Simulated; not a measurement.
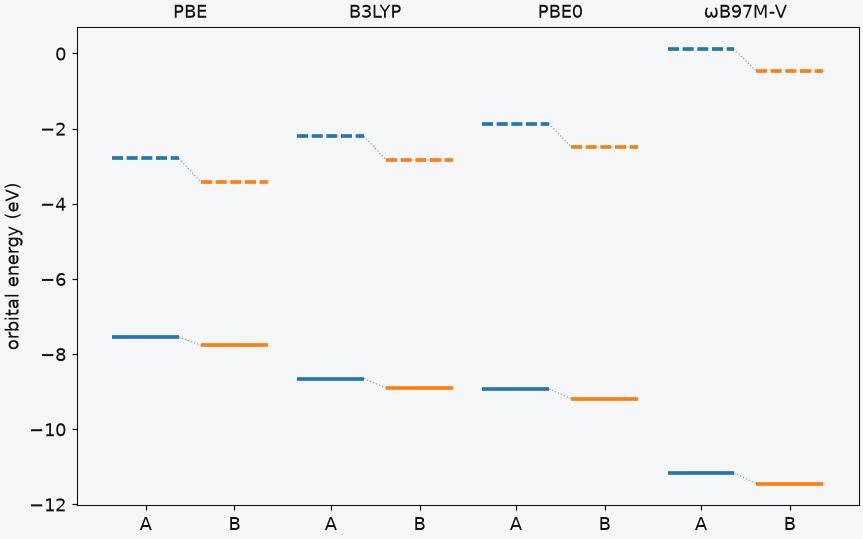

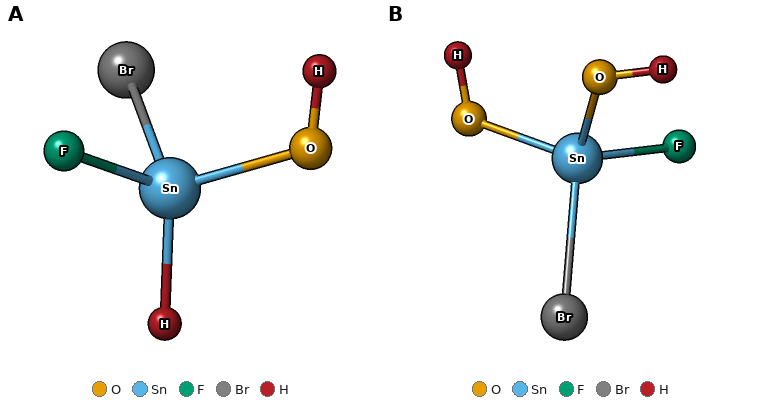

One change: A, SnH₂OBrF (SMILES [OH][Sn@@H]([F])[Br]), becomes B, SnH₂O₂BrF (SMILES [OH][Sn]([OH])([F])[Br]). H on Sn is replaced by OH. HOMO (solid) and LUMO (dashed) computed in def2-TZVPP at PBE0-D4/def2-TZVP geometries, both minima by their frequencies, gas phase. Empty levels above zero depend strongly on the basis.

> What does the change do to HOMO and LUMO?

PBE: the HOMO falls by 0.23 eV, the LUMO falls by 0.63 eV, and the separation goes from 4.75 to 4.35 eV. B3LYP: the HOMO falls by 0.25 eV, the LUMO falls by 0.63 eV, and the separation goes from 6.45 to 6.07 eV. PBE0: the HOMO falls by 0.26 eV, the LUMO falls by 0.63 eV, and the separation goes from 7.06 to 6.69 eV. ωB97M-V: the HOMO falls by 0.28 eV, the LUMO falls by 0.60 eV, and the separation goes from 11.28 to 10.97 eV.

> Do the functionals agree on the effect?

They agree on the direction for both levels; the HOMO shift lies between −0.28 and −0.23 eV and the LUMO shift between −0.63 and −0.60 eV, while the separations themselves differ by up to 6.6 eV between functionals.

Known limits of this run: core potentials past krypton; spin-orbit coupling is left out, and with Sn it can shift these values.
